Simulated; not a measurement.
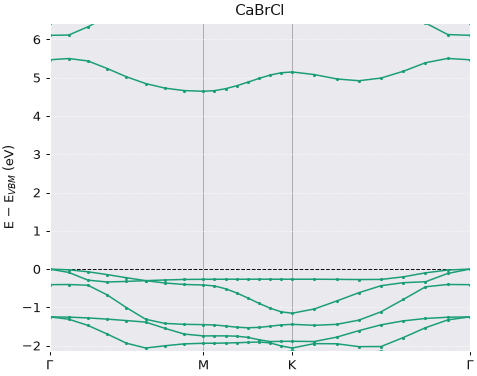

Band structure. Energies are counted from the top of the valence band.

System: CaBrCl (slab), 3 atoms in the cell, 1H type.

```cif
data_structure
_symmetry_space_group_name_H-M 'P 1'
_symmetry_Int_Tables_number 1
_cell_length_a 3.9673
_cell_length_b 3.9673
_cell_length_c 32.0000
_cell_angle_alpha 90.000
_cell_angle_beta 90.000
_cell_angle_gamma 120.000
_cell_volume 436.18
loop_
_atom_site_label
_atom_site_type_symbol
_atom_site_fract_x
_atom_site_fract_y
_atom_site_fract_z
_atom_site_occupancy
Ca1 Ca 0.00000 0.00000 0.50236 1
Cl1 Cl 0.33333 0.66667 0.55156 1
Br1 Br 0.33333 0.66667 0.44608 1
```

DFT r2SCAN, scalar-relativistic, plane waves, PAW, no spin polarisation, 9×9×1 k mesh, Gaussian smearing of 0.02 eV.

**Is there a gap? Give its size, its kind and where the band edges lie.**

The bands leave a gap. The gap along this path is 4.64 eV and indirect, from the valence-band top at Γ to the conduction-band bottom at M; the smallest direct gap is 4.91 eV, at M.

**How much do the top valence band and the lowest conduction band disperse along the path?**

The top valence band spans 0.3 eV and the lowest conduction band 0.9 eV.

The r2SCAN single point behind this (3 atoms in its input) took 23 s on one thread (processor not recorded). The program was a development build.
